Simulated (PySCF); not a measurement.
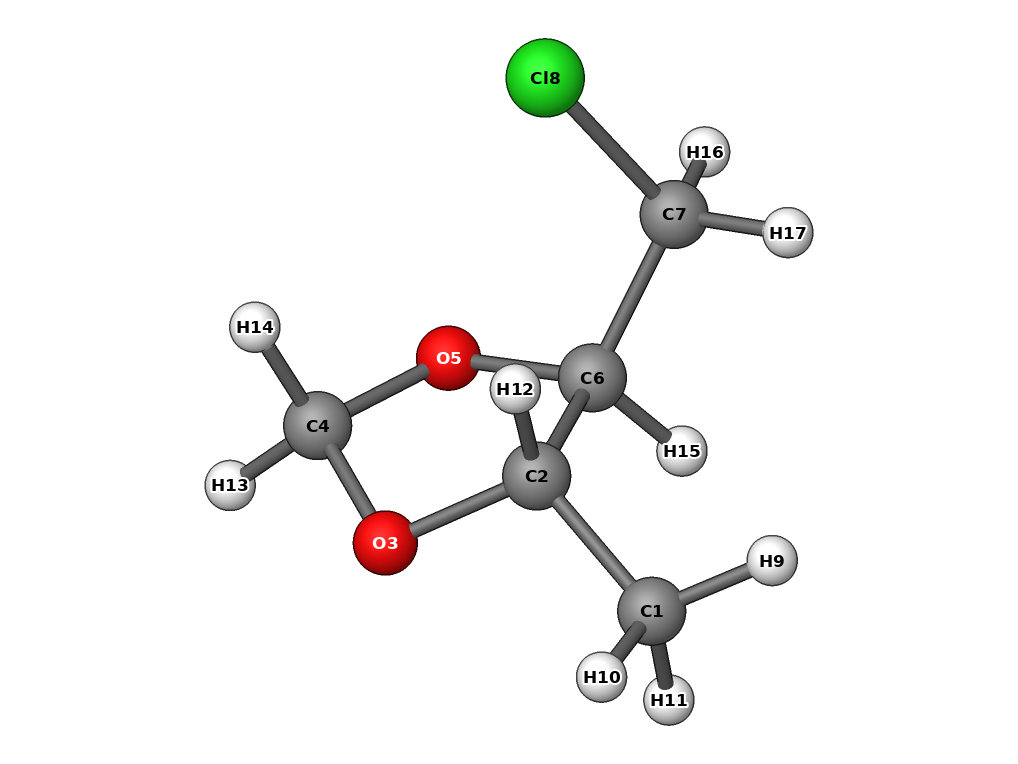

The questions are on Hirshfeld charges. The geometry was computed by an optimisation with PBE0-D3(BJ)/def2-SVP. No frequency run is at hand to confirm it as a minimum. Method: PBE0/pcSseg-1 in chloroform (IEF-PCM) (PySCF 2.14.0).

Give the Hirshfeld charges atom by atom.

```
atom  value (e)
  C1      −0.12
  C2       0.03
  O3      −0.16
  C4       0.06
  O5      −0.17
  C6       0.03
  C7      −0.03
 Cl8      −0.08
  H9       0.05
 H10       0.05
 H11       0.04
 H12       0.02
 H13       0.06
 H14       0.03
 H15       0.05
 H16       0.06
 H17       0.06
```

Time and hardware: the PBE0/pcSseg-1 NMR shielding run behind this (17 atoms in its input) took 80 s (wall time) on one thread of Intel Xeon at 2.5 GHz, with a peak memory of 0.98 GiB. The host was shared, so the time is rough.
